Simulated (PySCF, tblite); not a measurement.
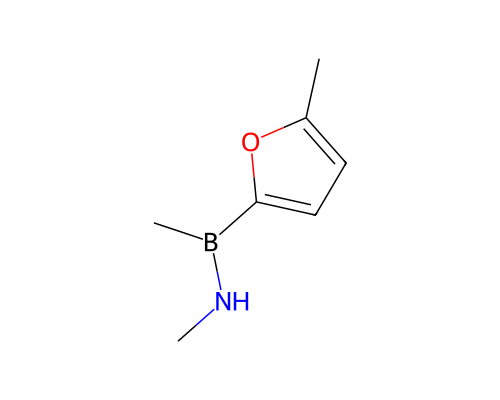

> Give its SMILES.

CNB(C)c1ccc(C)o1

> What is the molecular formula?

C7H12BNO.

More results for the same structure follow; atom numbers are the same in all pictures, views and colours differ. Computed geometry: GFN2-xTB optimisation. A GFN2-xTB frequency run at this geometry shows a minimum.

Electronic properties

A GFN2-xTB frequency run at this geometry shows a minimum. Level of theory: PBE0/pcSseg-1, gas phase (PySCF 2.14.0).

Computed properties:

- dipole moment: 1.30 D
- HOMO energy (Kohn–Sham orbital): −6.00 eV
- LUMO energy (Kohn–Sham orbital): −0.24 eV
- HOMO–LUMO gap: 5.76 eV

Ring current

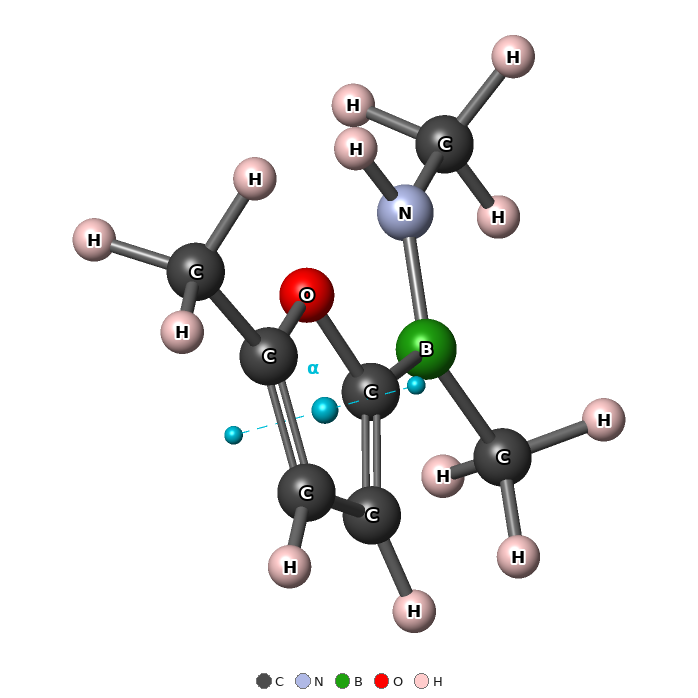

The small points mark where nucleus-independent chemical shifts (NICS) were computed: at the centre of each lettered ring and 1 Å above and below it. A GFN2-xTB frequency run at this geometry shows a minimum. Level of theory: GIAO PBE0/pcSseg-1 NMR shielding, non-relativistic, gas phase (PySCF 2.14.0).

Give NICS(0), NICS(1) and the out-of-plane component NICS(1)zz for each ring (means of the two sides).

```
ring  members  NICS(0)  NICS(1)  NICS(1)zz
   α      C4O    −10.1     −9.8      −24.1
```

Values in ppm.

> What do the values say about the ring currents?

Ring α: diatropic, as in an aromatic ring. NICS is one index among several.

NMR shielding

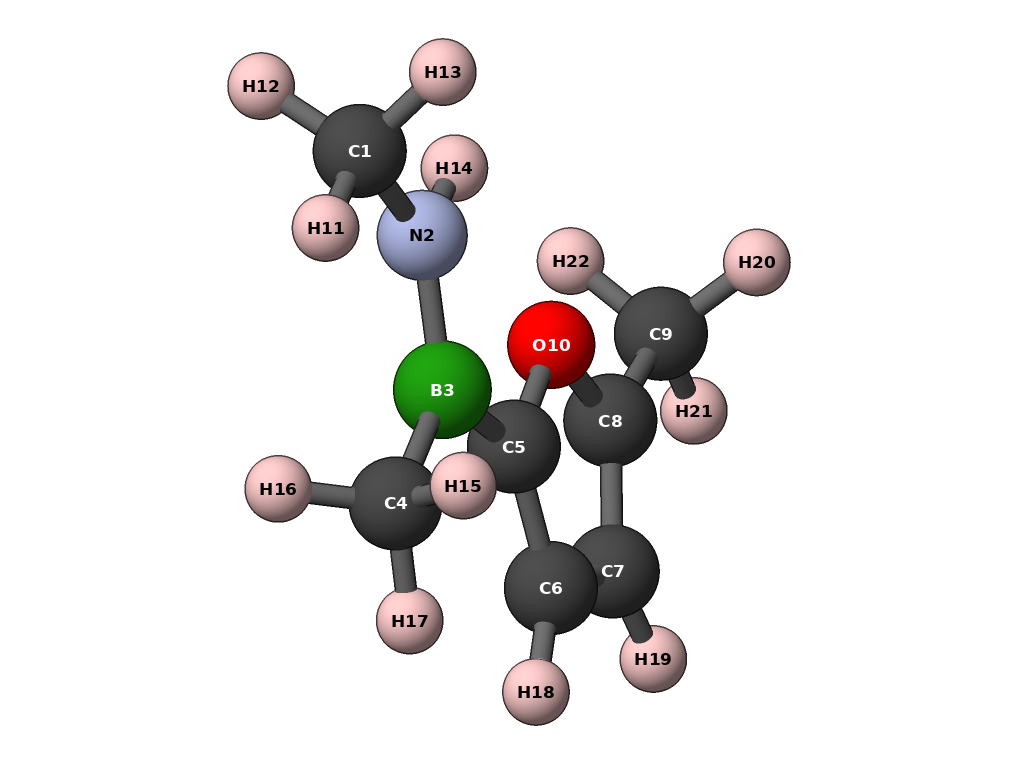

A GFN2-xTB frequency run at this geometry shows a minimum. Level of theory: GIAO PBE0/pcSseg-1 NMR shielding, non-relativistic, gas phase (PySCF 2.14.0). Principal shieldings σ11 ≤ σ22 ≤ σ33, span Ω = σ33 − σ11, skew κ = 3(σiso − σ22)/Ω.

Give the shielding tensors of the O atoms.

| atom | σ11 | σ22 | σ33 | σiso | Ω | κ |
| --- | --- | --- | --- | --- | --- | --- |
| O10 | −106.5 | −65.1 | 245.6 | 24.6 | 352.1 | 0.76 |

Shieldings and span in ppm.

The geometry is semi-empirical. Around B such bond lengths and angles can be off by a tenth of an ångström or more and by several degrees, and values that hang on the shape move with them.

Wall time with 22 atoms in the input: PBE0/pcSseg-1 NMR shielding in PySCF, 3.2 min, on one thread of Intel Xeon at 2.5 GHz. The hosts were shared with other jobs, which can slow a run.
